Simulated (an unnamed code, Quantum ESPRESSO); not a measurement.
# From contact to tunnelling: vacuum gaps between two Al(111) faces, part 3 of 5

Wanted: T at the Fermi level along a series, and its decay constant, for vacuum gaps between two Al(111) faces.

Quantum ESPRESSO 7.5; plane-wave DFT, PBEsol, GBRV ultrasoft pseudopotentials; cross-check by the unnamed code with PAW datasets.

So far. Step 2 (SCF with pw.x, 4 Å): The run needed 48 iterations to bring the estimated error under 1e-07 Ry; the largest force on any atom, held or free, is 0.25 eV/Å.

## Step 4: Cross-check with the unnamed code, 4 Å

As a check, the same structure is run in the unnamed code.

Level of this step: plane-wave DFT, PBEsol, unnamed-code PAW (unnamed code).

input.yaml

```yaml
crystal:
  lattice:
    - [2.856711396, 0.0, 0.0]
    - [1.428355698, 2.4739846402, 0.0]
    - [0.0, 0.0, 43.6524164879]
  atoms:
    - { symbol: Al, position: [0.0, 0.0, 0.0] }
    - { symbol: Al, position: [0.333333333, 0.333333333, 0.0534333555] }
    - { symbol: Al, position: [0.666666667, 0.666666667, 0.1068667109] }
    - { symbol: Al, position: [0.0, 0.0, 0.1603000664] }
    - { symbol: Al, position: [0.333333333, 0.333333333, 0.2137334219] }
    - { symbol: Al, position: [0.666666667, 0.666666667, 0.2671667774] }
    - { symbol: Al, position: [0.0, 0.0, 0.3206001328] }
    - { symbol: Al, position: [0.333333333, 0.333333333, 0.3740334883] }
    - { symbol: Al, position: [0.666666667, 0.666666667, 0.4274668438] }
    - { symbol: Al, position: [0.0, 0.0, 0.5190998007] }
    - { symbol: Al, position: [0.333333333, 0.333333333, 0.5725331562] }
    - { symbol: Al, position: [0.666666667, 0.666666667, 0.6259665117] }
    - { symbol: Al, position: [0.0, 0.0, 0.6793998672] }
    - { symbol: Al, position: [0.333333333, 0.333333333, 0.7328332226] }
    - { symbol: Al, position: [0.666666667, 0.666666667, 0.7862665781] }
    - { symbol: Al, position: [0.0, 0.0, 0.8396999336] }
    - { symbol: Al, position: [0.333333333, 0.333333333, 0.8931332891] }
    - { symbol: Al, position: [0.666666667, 0.666666667, 0.9465666445] }
kpoints:
  mp_grid: { grid: [10, 10, 1] }
hamiltonian:
  xc: pbesol
scf:
  occupations: { method: fermi_dirac, width: 0.1 }
  convergence: { dr2_threshold: 1.0e-08 }
output:
  transmission: { leads: [[0, 3]], e_range: [-0.4, 0.4], de: 0.4, kmesh: [8, 8] }
  write_potential: true
  write_density: true
  volumetric_format: npy
  elf: true
```

Started as:

```console
$ dft run input.yaml --threads 4 --pin off --max-ram 8192MiB --backend cpu --events-out ev --progress --plain --runs-dir out
```

Numbers of over 12 decimals in the logs are rounded to 6 here.

Output:

```text
Engine: dft, aarch64-unknown-linux-gnu
Pseudopotentials: kind: paw
Pseudopotential: Al, paw, valence charge 3, recommended cutoff 420 eV (normal), Al.paw
Functional definition: PBEsol
  exchange = pbesol_x
  correlation = pbesol_c
Crystal: 18 atoms, lattice volume = 308.512 Å³
Basis set: ecut = 420 eV, 6061 PW (Γ)
Bands: 45, of which v1, the nominal top of the filled ones, is band 27 counted from 1 (26 counted from 0)
Symmetry: 12 space group operations
Space group: P-3m1 (ITA 164), of the structure as read, at distance tolerance 6.8e-5 Å
k-points: 14 of 100
Non-local potential: Al, projectors of the file, l = 0: 2, l = 1: 2, l = 2: 1
PAW form: soft (Blöchl's): semilocal exchange-correlation on the pseudo side does not see the compensation charge
PAW frozen core: Al, regenerated for the run's functional, and the local potential with it (the file was generated under x = pbe(κ = 0.804, μ = 0.219515), c = pbe(β = 0.066725))
PAW one-centre angular grid: Al, 110 points (default); XC on 64 Gauss nodes
Initial density: superposition of atomic densities (neutral atoms: chi_scale 0, normalization atom), corrected by the library's trained network
Initial wavefunctions: pseudopotential atomic-orbital guess
Functional: x = pbesol(κ = 0.804, μ = 0.123457), c = pbesol(β = 0.046)
SCF iter   1: F=—  HF=-9441.215575 eV  |F-HF|=—  |Δ(HF+E_count)|=         —  Δρ=1.51e-3  dr2=4.25e-1  ethr=1.77e-3  ⟨swp⟩=8.8  Hψ=3220  notcnv=0  defer=8
preconditioner: auto → Kerker (q_TF=auto, 2.041 Å⁻¹)  [metal: Δε(μ)=0.026 eV  Ē_g=7.247 eV  σ=0.100 eV  W_gap=0.07  n_scr=28 (ndim 8)  ℏωp=15.5 eV  f_vac=0.000  D(μ)=8.64/eV (n_scr^D=30)]
SCF iter   2: F=—  HF=-9441.211141 eV  |F-HF|=—  |Δ(HF+E_count)|=   4.43e-3  Δρ=8.68e-4  dr2=1.17e-1  ethr=7.86e-4  ⟨swp⟩=1.1  Hψ=743  notcnv=0  defer=12
SCF iter   3: F=—  HF=-9441.208970 eV  |F-HF|=—  |Δ(HF+E_count)|=   2.17e-3  Δρ=1.13e-4  dr2=1.31e-4  ethr=2.18e-4  ⟨swp⟩=1.0  Hψ=573  notcnv=0  defer=12
SCF iter   4: F=—  HF=-9441.208958 eV  |F-HF|=—  |Δ(HF+E_count)|=   1.25e-5  Δρ=3.72e-5  dr2=3.44e-5  ethr=2.43e-7  ⟨swp⟩=2.3  Hψ=968  notcnv=0  defer=12
SCF iter   5: F=—  HF=-9441.208951 eV  |F-HF|=—  |Δ(HF+E_count)|=   7.15e-6  Δρ=9.81e-6  dr2=5.93e-6  ethr=6.37e-8  ⟨swp⟩=1.1  Hψ=574  notcnv=0  defer=12
SCF iter   6: F=—  HF=-9441.208939 eV  |F-HF|=—  |Δ(HF+E_count)|=   1.18e-5  Δρ=4.06e-6  dr2=4.87e-7  ethr=1.10e-8  ⟨swp⟩=1.2  Hψ=576  notcnv=0  defer=12
SCF iter   7: F=—  HF=-9441.208939 eV  |F-HF|=—  |Δ(HF+E_count)|=   1.29e-8  Δρ=1.16e-6  dr2=7.14e-8  ethr=9.02e-10  ⟨swp⟩=1.8  Hψ=689  notcnv=0  defer=12
SCF iter   8: F=-9441.208939 eV  HF=-9441.208939 eV  |F-HF|=6.00e-10  |Δ(HF+E_count)|=   3.27e-9  Δρ=2.69e-7  dr2=8.65e-10  ethr=1.85e-11  ⟨swp⟩=13.9  Hψ=2993  notcnv=0
SCF 1 converged in 8 iterations: F = -9441.208939 eV  dr2 = 8.65e-10
  greatest PAW one-centre occupation: 0.464 electrons in one spin orbital (limit 2), on the Al atom at site 9 (counted from 0), in its partial waves of l = 0
transmission: 63 of 550 steps passed
transmission: 117 of 550 steps passed
[...]
transmission: 550 of 550 steps passed
SCF converged after 8 iterations
Free energy (F): -9441.208939 eV
Harris-Foulkes:  -9441.208939 eV  (|F-HF|=6.00e-10)
Internal energy: -9440.929974 eV  (E = F + TS)
E sigma→0 (E₀):  -9441.069457 eV
Entropy (-TS):   -0.278965 eV (-15.498 meV/atom)
Fermi energy:    7.531026 eV
--- Per-component energies (eV) ---
  E_band       = 166.527327
  E_kinetic    = 407.382573
  E_local      = -227.332019  (includes V_loc(G=0)·N_el)
  E_nonlocal   = 186.605699
  E_hartree    = 193.283914
  E_xc         = -706.992609
  E_vxc        = -521.909776  (∫ρ·V_xc dr)
  E_paw        = -8184.453126  (= ΣΔE_a)
  E_vpaw       = -64.787176  (= ΣTr[D̂ρ^β])
  E_aug_tail   = -0.000046  (compensation charges beyond the density's cutoff)
  E_ewald      = -1109.768862
  E_core_change = 0.344502  (= ΣΔE_core)
  E_smearing   = -0.278965  (= −TS)
  E_closure    = 0.000000  (closes the sum)
  Σ components = -9441.208939   (vs F -9441.208939, Δ=0.00e0)
--- Band table (eV; the first three rows and the last of 14) ---
  k-point 0: bands = [... 23 lower, 7.3787, 7.7269, 9.2012, 9.4782, 11.1359, 11.3434, 13.1706, 13.3173, ... 14 higher]
  k-point 1: bands = [... 23 lower, 7.5955, 7.9440, 9.4080, 9.6849, 11.3233, 11.5312, 13.3058, 13.4657, ... 14 higher]
  k-point 2: bands = [... 23 lower, 8.2134, 8.5613, 9.8803, 10.2219, 10.9928, 11.3723, 11.4404, 11.5307, ... 14 higher]
  k-point 13: bands = [... 23 lower, 5.6858, 5.7033, 5.8555, 5.8704, 6.0429, 6.0864, 6.0896, 6.2298, ... 14 higher]
--- Transmission ---
  basis      : 61 plane waves across, 55 finite elements along
  points     : 10, standing for a mesh of 8 x 8
  energies   : 3 from -0.400000 to 0.400000 eV about the Fermi level, 0.400000 eV apart; the leads are filled to 0.000000 eV, and channels, transmission and decay are at 0.000000 eV
  crystal 0  : Al3, at the sites [0, 3], period 6.9975 Å, over 41.98 Å; its Hamiltonian steps by up to 10.9 meV
    offset         : up to 0.0000 Å between an atom of the period and one for which it stands
    channels       : 1.140625e0 a spin
    conductance    : none, the energies end too early or step too widely for 300 K: set another output.transmission.e_range or a lower de, or, where they end at an eighth of basis.ecutwfc, a higher one
  junction   : crystal 0 to crystal 0, -0.47 to 36.19 Å
    transmission   : 3.438011e-1 a spin
    conductance    : none, the energies end too early or step too widely for 300 K: set another output.transmission.e_range or a lower de, or, where they end at an eighth of basis.ecutwfc, a higher one
```

The job ended after 9.2 s (4 threads of Arm Neoverse V1, shared host; peak memory 0.74 GiB; 31 s of CPU time).

This step gave:

| Item | Value |
| --- | --- |
| free energy | -9441.2089 eV |
| energy at zero smearing | -9441.0695 eV |
| smearing term TS | 0.2790 eV |
| Fermi energy | 7.531 eV |
| symmetry operations | 12 |
| transmission at the Fermi level, one spin | 0.3438 |
| lead channels at the Fermi level, one spin | 1.141 |
| step of the lead's Hamiltonian over a period | 10.9 meV |

Per spin; mean over the k mesh across the current. The transmission, zone mean by energy, zero at the Fermi level:

| energy (eV) | transmission, zone mean |
| --- | --- |
| -0.400 | 0.299 |
| 0.000 | 0.344 |
| 0.400 | 0.439 |

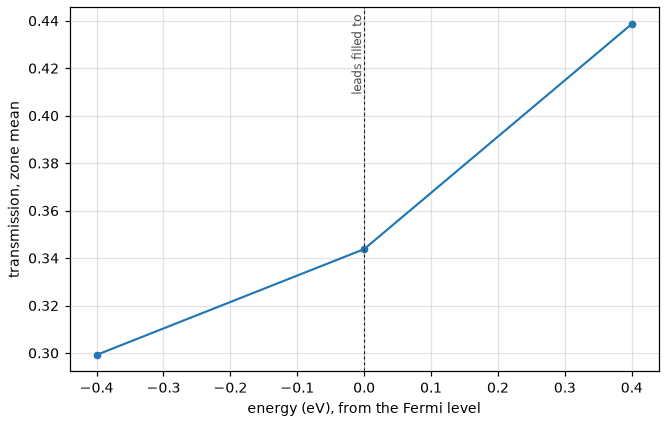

Transmission, zone mean against energy.

Per spin; mean over the k mesh across the current. The open channels, zone mean by energy, zero at the Fermi level:

| energy (eV) | open channels, zone mean |
| --- | --- |
| -0.400 | 1.52 |
| 0.000 | 1.14 |
| 0.400 | 1.41 |

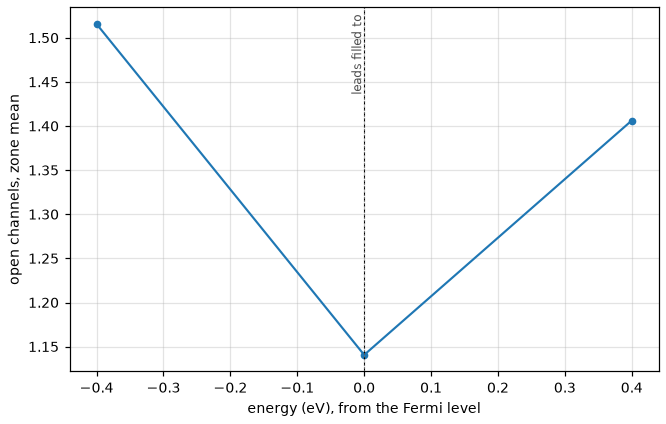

Open channels, zone mean against energy.

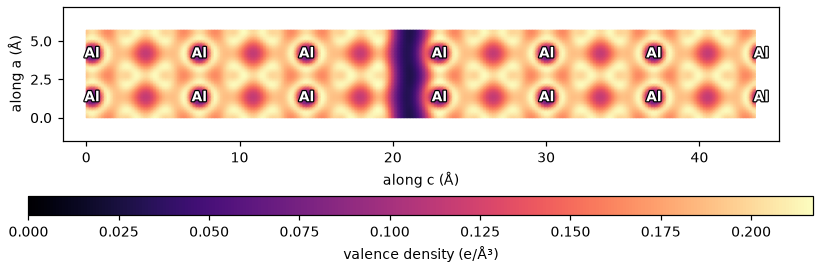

Valence density in the ca plane at fractional y = 0.000, with atoms of Al within 0.2 Å of it. It is the smooth field of the valence electrons, not physical close to the nuclei. The map starts off the cell's origin, so that atoms lie inside it.

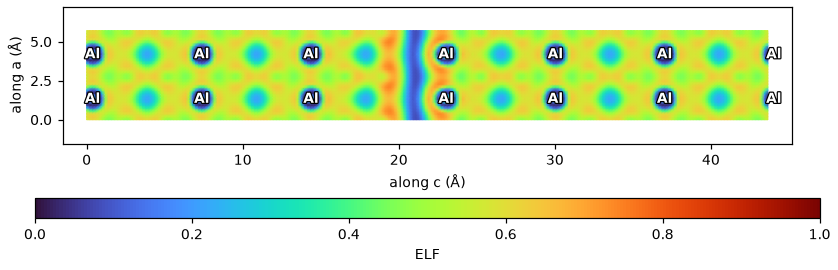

ELF in the ca plane at fractional y = 0.000, with atoms of Al within 0.2 Å of it. It is the smooth field of the valence electrons, not physical close to the nuclei. The map starts off the cell's origin, so that atoms lie inside it.

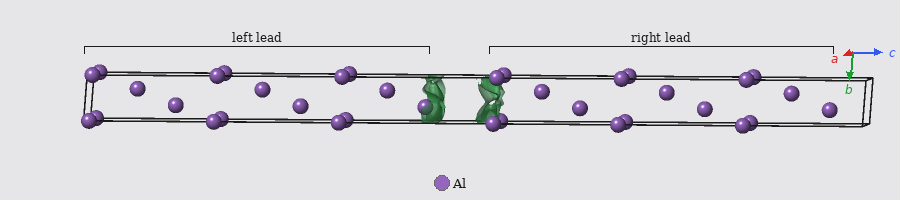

Surface of ELF = 0.67.

The unnamed code finds T = 0.344 against pwcond's 0.363.

## Step 5: Ground state, 5 Å

Level of this step: plane-wave DFT, PBEsol, GBRV ultrasoft pseudopotentials (Quantum ESPRESSO 7.5).

j1.scf.in

```
&control
  prefix = 'j1.scf'
  outdir = './out'
  pseudo_dir = './pseudo'
  calculation = 'scf'
  tprnfor = .true.
/
&system
  ibrav = 0
  nat = 18
  ntyp = 1
  ecutwfc = 40
  ecutrho = 200
  occupations = 'smearing'
  smearing = 'mv'
  degauss = 0.01
/
&electrons
  conv_thr = 1e-07
  mixing_beta = 0.25
  electron_maxstep = 120
  mixing_mode = 'local-TF'
/
ATOMIC_SPECIES
  Al  26.9815  al_pbesol_v1.uspp.F.UPF
CELL_PARAMETERS angstrom
  2.85671139599365 0.00000000000000 0.00000000000000
  1.42835569799683 2.47398464021101 0.00000000000000
  0.00000000000000 0.00000000000000 44.65241648794350
ATOMIC_POSITIONS crystal
  Al  0.000000000000 0.000000000000 0.000000000000
  Al  0.333333333000 0.333333333000 0.052236704550
  Al  0.666666667000 0.666666667000 0.104473409100
  Al  0.000000000000 0.000000000000 0.156710113650
  Al  0.333333333000 0.333333333000 0.208946818200
  Al  0.666666667000 0.666666667000 0.261183522750
  Al  0.000000000000 0.000000000000 0.313420227300
  Al  0.333333333000 0.333333333000 0.365656931850
  Al  0.666666667000 0.666666667000 0.417893636400
  Al  0.000000000000 0.000000000000 0.529869659050
  Al  0.333333333000 0.333333333000 0.582106363600
  Al  0.666666667000 0.666666667000 0.634343068150
  Al  0.000000000000 0.000000000000 0.686579772700
  Al  0.333333333000 0.333333333000 0.738816477250
  Al  0.666666667000 0.666666667000 0.791053181800
  Al  0.000000000000 0.000000000000 0.843289886350
  Al  0.333333333000 0.333333333000 0.895526590900
  Al  0.666666667000 0.666666667000 0.947763295450
K_POINTS automatic
  10 10 1 0 0 0
```

Started as:

```console
$ OMP_NUM_THREADS=1 mpirun -n 4 pw.x -nk 4 -in j1.scf.in > j1.scf.out
```

Output:

```text
[banner, memory and clock lines left out]
Program PWSCF v.7.5 starts
[...]
Message from routine setup:
[...]
number of electrons       =        54.00
     number of Kohn-Sham states=           32
     kinetic-energy cutoff     =      40.0000  Ry
     charge density cutoff     =     200.0000  Ry
[...]
number of k points=    14  Marzari-Vanderbilt smearing, width (Ry)=  0.0100
[...]
Dense  grid:   101323 G-vectors     FFT dimensions: (  25,  25, 384)
[...]
Starting wfcs are   72 randomized atomic wfcs
[...]
estimated scf accuracy    <       1.57668668 Ry
[...]
negative rho (up, down):  4.189E-03 0.000E+00
[...]
estimated scf accuracy    <       1.22599327 Ry
[...]
estimated scf accuracy    <       0.05762092 Ry
[...]
estimated scf accuracy    <       0.27272845 Ry
[...]
estimated scf accuracy    <       0.11758731 Ry
[...]
negative rho (up, down):  8.571E-06 0.000E+00
[...]
estimated scf accuracy    <       0.08199422 Ry
[...]
negative rho (up, down):  2.445E-05 0.000E+00
[...]
estimated scf accuracy    <       0.00081445 Ry
[...]
negative rho (up, down):  2.445E-05 0.000E+00
[...]
estimated scf accuracy    <       0.06375133 Ry
[...]
negative rho (up, down):  3.083E-05 0.000E+00
[...]
estimated scf accuracy    <       0.06197962 Ry
[...]
negative rho (up, down):  2.347E-05 0.000E+00
[...]
estimated scf accuracy    <       0.07079576 Ry
[...]
negative rho (up, down):  2.624E-05 0.000E+00
[...]
estimated scf accuracy    <       0.10510312 Ry
[...]
negative rho (up, down):  2.437E-05 0.000E+00
[...]
estimated scf accuracy    <       0.11646337 Ry
[...]
estimated scf accuracy    <       0.00001228 Ry
[...]
estimated scf accuracy    <       0.00000494 Ry
[...]
estimated scf accuracy    <       0.00000049 Ry
[...]
estimated scf accuracy    <       0.00001291 Ry
[...]
estimated scf accuracy    <       0.00002035 Ry
[...]
estimated scf accuracy    <       0.00002331 Ry
[...]
estimated scf accuracy    <       0.00001656 Ry
[...]
estimated scf accuracy    <       0.00000034 Ry
[...]
estimated scf accuracy    <       0.00000028 Ry
[...]
the Fermi energy is     7.3350 ev
!    total energy              =    -119.86628647 Ry
     estimated scf accuracy    <       0.00000007 Ry
     smearing contrib. (-TS)   =      -0.00100556 Ry
     internal energy E=F+TS    =    -119.86528091 Ry
[...]
one-electron contribution =     -20.16082532 Ry
     hartree contribution      =      35.71643846 Ry
     xc contribution           =     -76.36400327 Ry
     ewald contribution        =     -59.05689079 Ry
     convergence has been achieved in  97 iterations
[...]
Total force =     0.006885     Total SCF correction =     0.000494
[...]
```

This step gave:

```
free energy  : -1630.8639 eV
Fermi energy : 7.335 eV
```

## Step 6: Transmission with pwcond.x, 5 Å

j1.cond.in

```
&inputcond
  outdir = './out'
  prefixt = 'j1.scf'
  tran_file = 'j1.cond.dat'
  bdl = 2.4494897419
  bds = 15.6307061864
  ikind = 1
  ewind = 4.0
  epsproj = 1e-05
  nz1 = 7
  energy0 = 0.4
  denergy = -0.4
/
10
  0.00000000 0.00000000 0.01562500
  0.00000000 0.12500000 0.09375000
  0.00000000 0.25000000 0.09375000
  0.00000000 0.37500000 0.09375000
  0.00000000 0.50000000 0.04687500
  0.12500000 0.25000000 0.09375000
  0.12500000 0.37500000 0.18750000
  0.12500000 0.50000000 0.18750000
  0.25000000 0.50000000 0.09375000
  0.25000000 0.62500000 0.09375000
3
```

Started as:

```console
$ OMP_NUM_THREADS=1 mpirun -n 4 pwcond.x -in j1.cond.in > j1.cond.out
```

Output:

```text
[banner, memory and clock lines left out]
Program PWCOND v.7.5 starts
[citation notice left out]

[...]
./out/j1.scf.save/

     IMPORTANT: XC functional enforced from input :
     Exchange-correlation= PBESOL
                           (   1   4  10   8   0   0   0)
     Any further DFT definition will be discarded
     Please, verify this is what you really want

     Reading collected, re-writing distributed wavefunctions

===== INPUT FILE containing all the regions =====

     GEOMETRY:

     lattice parameter (alat)  =       5.3984  a.u.
[...]
---  E-Ef =   -0.4000000  k =    0.2500000   0.6250000
---  ie =          3  ik =         10
 Nchannels of the left tip =            1
 Right moving states:
   k1(2pi/a)   k2(2pi/a)   E-Ef (eV)
   0.0941650   0.0000020  -0.4000000
 Left moving states:
   k1(2pi/a)   k2(2pi/a)   E-Ef (eV)
  -0.0941647   0.0000020  -0.4000000

 to transmit
 Band j to band i transmissions and reflections:
    j         i     |T_ij|^2    |R_ij|^2

    1 -->     1     0.00818     0.99182
   Total T_j, R_j =    0.00818  0.99182

E-Ef(ev), T(x2 spins) =   -0.4000000   0.0163514
   T_tot     0.40000      0.27968E+00
   T_tot     0.00000      0.16564E+00
   T_tot    -0.40000      0.12709E+00

[...]
```

Numbers from this step:

```
lead channels at the Fermi level, one spin : 1.234
transmission at the Fermi level, one spin  : 0.08282
conductance                                : 0.08282 G₀
```

Per spin; mean over the k mesh across the current. Transmission, zone mean against energy, zero at the Fermi level:

| energy (eV) | transmission, zone mean |
| --- | --- |
| -0.400 | 0.0635 |
| 0.000 | 0.0828 |
| 0.400 | 0.140 |

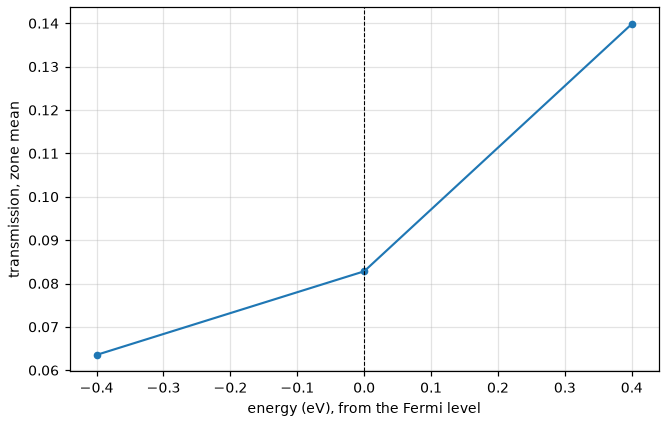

Transmission, zone mean, plotted against energy.

T goes from 0.363 to 0.0828, a factor of 4.4.

## Step 7: The same in the unnamed code, 5 Å

Level of this step: plane-wave DFT, PBEsol, unnamed-code PAW (unnamed code).

input.yaml

```yaml
crystal:
  lattice:
    - [2.856711396, 0.0, 0.0]
    - [1.428355698, 2.4739846402, 0.0]
    - [0.0, 0.0, 44.6524164879]
  atoms:
    - { symbol: Al, position: [0.0, 0.0, 0.0] }
    - { symbol: Al, position: [0.333333333, 0.333333333, 0.0522367046] }
    - { symbol: Al, position: [0.666666667, 0.666666667, 0.1044734091] }
    - { symbol: Al, position: [0.0, 0.0, 0.1567101136] }
    - { symbol: Al, position: [0.333333333, 0.333333333, 0.2089468182] }
    - { symbol: Al, position: [0.666666667, 0.666666667, 0.2611835228] }
    - { symbol: Al, position: [0.0, 0.0, 0.3134202273] }
    - { symbol: Al, position: [0.333333333, 0.333333333, 0.3656569318] }
    - { symbol: Al, position: [0.666666667, 0.666666667, 0.4178936364] }
    - { symbol: Al, position: [0.0, 0.0, 0.5298696591] }
    - { symbol: Al, position: [0.333333333, 0.333333333, 0.5821063636] }
    - { symbol: Al, position: [0.666666667, 0.666666667, 0.6343430682] }
    - { symbol: Al, position: [0.0, 0.0, 0.6865797727] }
    - { symbol: Al, position: [0.333333333, 0.333333333, 0.7388164772] }
    - { symbol: Al, position: [0.666666667, 0.666666667, 0.7910531818] }
    - { symbol: Al, position: [0.0, 0.0, 0.8432898864] }
    - { symbol: Al, position: [0.333333333, 0.333333333, 0.8955265909] }
    - { symbol: Al, position: [0.666666667, 0.666666667, 0.9477632954] }
kpoints:
  mp_grid: { grid: [10, 10, 1] }
hamiltonian:
  xc: pbesol
scf:
  occupations: { method: fermi_dirac, width: 0.1 }
  convergence: { dr2_threshold: 1.0e-08 }
output:
  transmission: { leads: [[0, 3]], e_range: [-0.4, 0.4], de: 0.4, kmesh: [8, 8] }
  write_potential: true
  write_density: true
  volumetric_format: npy
```

Started as:

```console
$ dft run input.yaml --threads 4 --pin off --max-ram 8192MiB --backend cpu --events-out ev --progress --plain --runs-dir out
```

Output:

```text
[...]
Crystal: 18 atoms, lattice volume = 315.579 Å³
Basis set: ecut = 420 eV, 6197 PW (Γ)
Bands: 45, of which v1, the nominal top of the filled ones, is band 27 counted from 1 (26 counted from 0)
Symmetry: 12 space group operations
[...]
k-points: 14 of 100
[...]
k-point 13: bands = [... 23 lower, 5.4271, 5.4658, 5.6061, 5.6173, 5.7756, 5.8301, 5.8320, 5.9805, ... 14 higher]
--- Transmission ---
  basis      : 61 plane waves across, 56 finite elements along
  points     : 10, standing for a mesh of 8 x 8
[...]
channels       : 1.140625e0 a spin
[...]
junction   : crystal 0 to crystal 0, -0.47 to 37.19 Å
    transmission   : 7.598279e-2 a spin
[...]
[key lines of the parts left out:]
SCF converged after 8 iterations
Free energy (F): -9441.077847 eV
Fermi energy:    7.270910 eV
```

It took 9.1 s on 4 threads; peak memory 0.73 GiB.

Numbers from this step:

- free energy: -9441.0778 eV
- energy at zero smearing: -9440.9420 eV
- smearing term TS: 0.2718 eV
- Fermi energy: 7.271 eV
- transmission at the Fermi level, one spin: 0.07598
- lead channels at the Fermi level, one spin: 1.141
- step of the lead's Hamiltonian over a period: 12.1 meV

Per spin; mean over the k mesh across the current. The transmission, zone mean by energy, zero at the Fermi level:

| energy (eV) | transmission, zone mean |
| --- | --- |
| -0.400 | 0.0603 |
| 0.000 | 0.0760 |
| 0.400 | 0.141 |

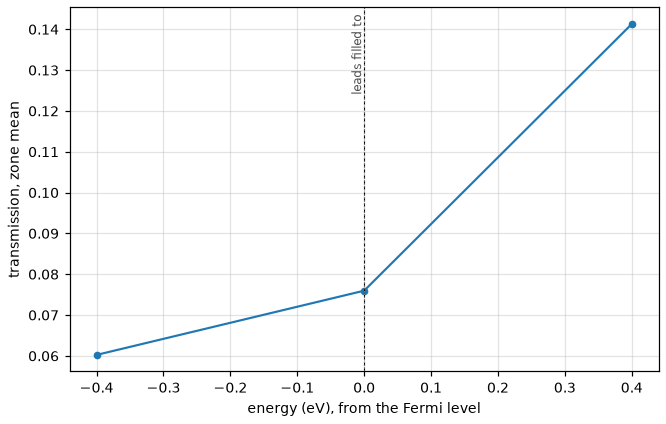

Transmission, zone mean against energy.

The unnamed code finds T = 0.0760 against pwcond's 0.0828.

(Part 3 of 5 ends here.)

[Logs are printed without paths, hosts, clocks, repeated set-up lines and the standing remarks that a program may print on its own settings, such as how far it seeks lower states.]

[Hosts, paths, dates, database ids (printed as entryN), source tags and the programs' standing remarks are cut or masked in the printed files.]

[Maps of the electrostatic potential energy from the unnamed code leave out the sawtooth potential of an applied field or a dipole correction, so their vacuum need not be flat; planar profiles and work functions include it.]
